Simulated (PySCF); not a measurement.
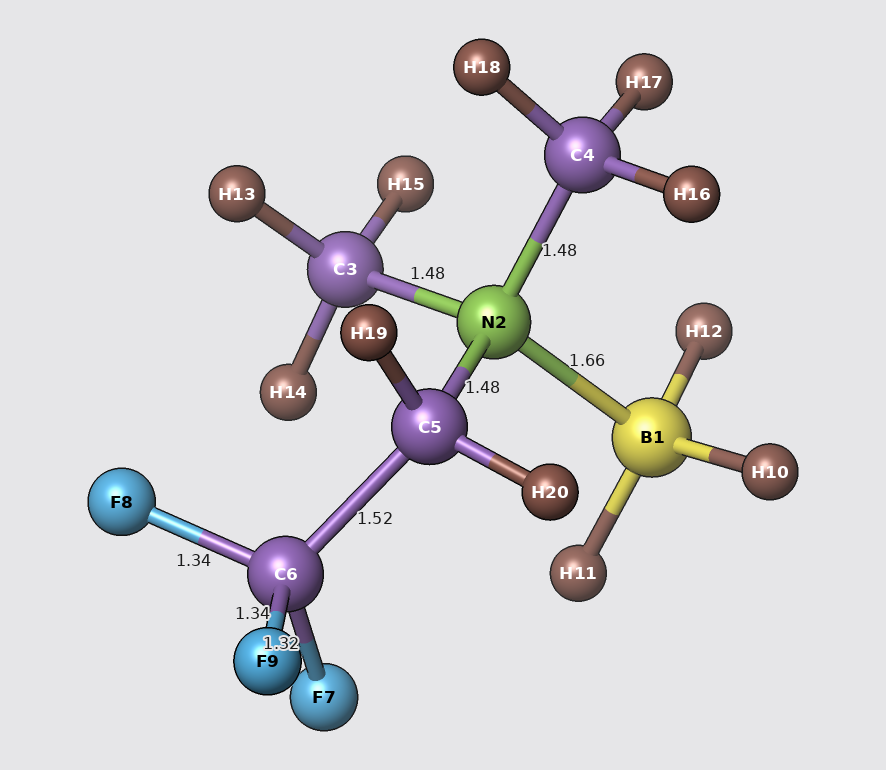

The numbers beside the sticks are distances in Å. Sticks don't show bond order. Computed geometry: PBE0-D3(BJ)/def2-SVP optimisation. No frequency run is at hand to confirm it as a minimum.

> Which of the marked bonds are single, double, triple or aromatic?

B1–N2 single; N2–C3 single; N2–C4 single; N2–C5 single; C5–C6 single; C6–F7 single; C6–F8 single; C6–F9 single. This is one Lewis structure.

> Give the structure as SMILES.

[BH3-][N+](C)(C)CC(F)(F)F

Run time: the PBE0-D3(BJ)/def2-SVP geometry optimisation behind this (20 atoms in its input) took 4.2 min on one thread (processor not recorded).
